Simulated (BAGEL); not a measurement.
**C3H3 (SMILES [CH]1C=C1) at UHF/STO-3G (density fitting with qzvpp-jkfit)**

What is the energy change on altering one bond length of C3H3 at UHF/STO-3G (density fitting with qzvpp-jkfit)? 

The calculation is run with BAGEL 1.2.2.

**1. The molecule**

C3H3: 6 atoms, total charge 0, spin state doublet. As SMILES, `[CH]1C=C1`. The shape is that of a GFN2-xTB optimisation.

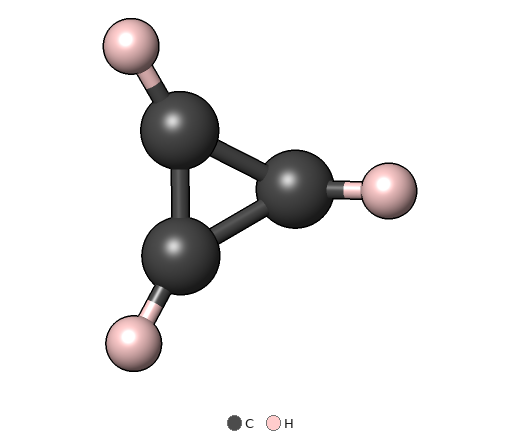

Viewed from a chosen angle; carbon dark grey, hydrogen pink.

**2. The energy at UHF/STO-3G (density fitting with qzvpp-jkfit)**

Contents of hf.json:

```json
{ "bagel": [

{
  "title": "molecule",
  "basis": "sto-3g",
  "df_basis": "qzvpp-jkfit",
  "angstrom": "true",
  "geometry": [
    { "atom": "C", "xyz": [      -0.676090,      -0.526070,      -0.395270 ] },
    { "atom": "C", "xyz": [       0.579870,       0.227280,      -0.456390 ] },
    { "atom": "C", "xyz": [       0.160520,      -0.133930,       0.743790 ] },
    { "atom": "H", "xyz": [      -1.668900,      -0.184210,      -0.639310 ] },
    { "atom": "H", "xyz": [       1.299980,       0.737030,      -1.049980 ] },
    { "atom": "H", "xyz": [       0.304610,      -0.120110,       1.797160 ] }
  ]
},

{
  "title": "uhf",
  "nopen": 1
},

{
  "title": "print",
  "file": "orbitals.molden",
  "orbitals": "true"
}

]}
```

On the command line:

```
BAGEL_NUM_THREADS=1 BAGEL hf.json > hf.out
```

What it wrote:

```text
* using 1 threads per process

  ===============================================================
  ===============================================================

  *** Geometry ***

  { "atom" : "C", "xyz" : [     -1.277625,     -0.994128,     -0.746952 ] },
  { "atom" : "C", "xyz" : [      1.095795,      0.429497,     -0.862452 ] },
  { "atom" : "C", "xyz" : [      0.303339,     -0.253091,      1.405559 ] },
  { "atom" : "H", "xyz" : [     -3.153764,     -0.348106,     -1.208121 ] },
  { "atom" : "H", "xyz" : [      2.456606,      1.392785,     -1.984175 ] },
  { "atom" : "H", "xyz" : [      0.575629,     -0.226975,      3.396140 ] },

  Number of auxiliary basis functions:      279

  Since a DF basis is specified, we compute 2- and 3-index integrals:
    o Being stored without compression. Storage requirement is 0.001 GB

  Number of basis functions:       18
  Number of electrons      :       21

    * METHOD: MOLECULE                             0.04

  *** Open-shell HF ***

  === Nuclear Repulsion ===
    57.9634742631

      * DIIS with orbital gradients will be used.

  === UHF iteration (sto-3g) ===
      0       -113.70599127          0.03202970           0.00
      1       -113.74858566          0.01306379           0.00
      2       -113.75552450          0.00473187           0.00
      3       -113.75721471          0.00266857           0.00
      4       -113.75810216          0.00065390           0.00
      5       -113.75824210          0.00008126           0.00
      6       -113.75826277          0.00003603           0.00
      7       -113.75826764          0.00002664           0.00
      8       -113.75827126          0.00001503           0.00
      9       -113.75827229          0.00000856           0.00
     10       -113.75827238          0.00000745           0.00
     11       -113.75827243          0.00000767           0.00
     12       -113.75827233          0.00000705           0.00
     13       -113.75827214          0.00000589           0.00
     14       -113.75827185          0.00000265           0.00
     15       -113.75827183          0.00000199           0.00
     16       -113.75827182          0.00000113           0.00
     17       -113.75827182          0.00000039           0.00
     18       -113.75827182          0.00000010           0.00
     19       -113.75827182          0.00000006           0.00
     20       -113.75827182          0.00000002           0.00
     21       -113.75827182          0.00000001           0.00
    * SCF iteration converged.

    * S^2 (UHF) is 0.7580

    * Permanent dipole moment:
           (   -0.180339,    -0.271296,    -0.145541) a.u.

    * METHOD: UHF                                  0.10

    * METHOD: PRINT                                0.00

  ===============================================================
```

It took 0.3 s on 1 thread of Arm Neoverse V2, shared host.

**3. The distorted shape, same level**

Contents of job.json:

```json
{ "bagel": [

{
  "title": "molecule",
  "basis": "sto-3g",
  "df_basis": "qzvpp-jkfit",
  "angstrom": true,
  "geometry": [
    { "atom": "C", "xyz": [    0.118149,   -0.799555,   -0.200040 ] },
    { "atom": "C", "xyz": [    1.374109,   -0.046205,   -0.261160 ] },
    { "atom": "C", "xyz": [    0.954759,   -0.407415,    0.939020 ] },
    { "atom": "H", "xyz": [   -1.668900,   -0.184210,   -0.639310 ] },
    { "atom": "H", "xyz": [    2.094219,    0.463545,   -0.854750 ] },
    { "atom": "H", "xyz": [    1.098849,   -0.393595,    1.992390 ] }
  ]
},
{ "title": "uhf", "nopen": 1 },
{ "title": "print", "file": "orbitals.molden", "orbitals": true }

]}
```

On the command line:

```
BAGEL_NUM_THREADS=1 BAGEL job.json > job.out
```

What it wrote:

```text
* using 1 threads per process

  ===============================================================
  ===============================================================

  *** Geometry ***

  { "atom" : "C", "xyz" : [      0.223269,     -1.510940,     -0.378021 ] },
  { "atom" : "C", "xyz" : [      2.596690,     -0.087315,     -0.493521 ] },
  { "atom" : "C", "xyz" : [      1.804233,     -0.769903,      1.774491 ] },
  { "atom" : "H", "xyz" : [     -3.153764,     -0.348106,     -1.208121 ] },
  { "atom" : "H", "xyz" : [      3.957500,      0.875973,     -1.615243 ] },
  { "atom" : "H", "xyz" : [      2.076524,     -0.743787,      3.765071 ] },

  Number of auxiliary basis functions:      279

  Since a DF basis is specified, we compute 2- and 3-index integrals:
    o Being stored without compression. Storage requirement is 0.001 GB

  Number of basis functions:       18
  Number of electrons      :       21

    * METHOD: MOLECULE                             0.04

  *** Open-shell HF ***

  === Nuclear Repulsion ===
    55.8937699660

      * DIIS with orbital gradients will be used.

  === UHF iteration (sto-3g) ===
      0       -113.52524179          0.04242962           0.00
      1       -113.61289303          0.01505911           0.00
      2       -113.63318488          0.00802027           0.00
      3       -113.63921254          0.00377282           0.00
      4       -113.64323050          0.00063580           0.00
      5       -113.64345319          0.00025982           0.00
      6       -113.64358644          0.00021452           0.00
      7       -113.64367795          0.00009830           0.00
      8       -113.64371521          0.00005810           0.00
      9       -113.64372507          0.00003097           0.00
     10       -113.64372836          0.00001057           0.00
     11       -113.64372856          0.00000375           0.00
     12       -113.64372862          0.00000103           0.00
     13       -113.64372862          0.00000057           0.00
     14       -113.64372862          0.00000023           0.00
     15       -113.64372862          0.00000011           0.00
     16       -113.64372862          0.00000005           0.00
     17       -113.64372862          0.00000003           0.00
     18       -113.64372862          0.00000002           0.00
     19       -113.64372862          0.00000002           0.00
     20       -113.64372862          0.00000001           0.00
     21       -113.64372862          0.00000001           0.00
    * SCF iteration converged.

    * S^2 (UHF) is 0.9245

    * Permanent dipole moment:
           (   -0.751079,    -0.388580,    -0.380109) a.u.

    * METHOD: UHF                                  0.10

    * METHOD: PRINT                                0.00

  ===============================================================
```

Wall time 0.3 s (1 thread of Arm Neoverse V2, shared host).

**4. Summary of results**

At UHF/STO-3G (density fitting with qzvpp-jkfit):

| quantity | value |
| --- | --- |
| first shape: total energy | -113.75827 Eh |
| first shape: dipole moment | 0.91 D |
| first shape: ⟨S²⟩ | 0.758 |
| distorted shape: total energy | -113.64373 Eh |
| distorted shape: dipole moment | 2.36 D |
| distorted shape: ⟨S²⟩ | 0.924 |
| energy change with the C1–H4 bond stretched from 1.078 to 1.940 Å | 3.117 eV |

**Reading.** With the C1–H4 bond stretched from 1.078 to 1.940 Å the energy rises by 3.12 eV (72 kcal/mol). The first shape isn't relaxed at this level, so the change isn't measured from a minimum. The minimal basis adds a large error of its own. ⟨S²⟩ (distorted shape) is 0.92 where a pure doublet has 0.75: the reference is spin-contaminated.
